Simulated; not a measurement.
```xyz
6
charge 0, multiplicity 1
Se   -0.3527   -0.0182   -2.3740
H    -1.1013    0.3563   -1.1688
H     0.8885   -0.1303   -1.6001
S     1.4524   -0.9424    1.5243
C     0.1892   -0.0694    1.7171
S    -1.0761    0.8042    1.9014
```

Describe the molecule in this file.

It has 6 atoms: 1 carbon, 2 hydrogen, 2 sulfur and 1 selenium (CH₂S₂Se). Its SMILES string is `S=C=S.[SeH2]`. Judged by distances it falls into 2 fragments: H2Se, CS2. It has no ring. Coordination: 1 Se bent; 1 C linear.

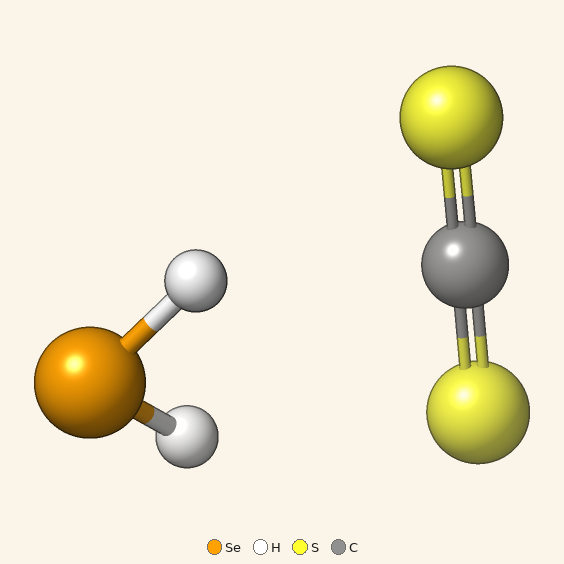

(Drawn from a calculation with the program.)

The revPBE-D4/def2-TZVPPD run behind this (6 atoms in its input) took 0.8 s of wall time on 4 threads of AMD EPYC 9R45. The host was shared, and the program was a development build.
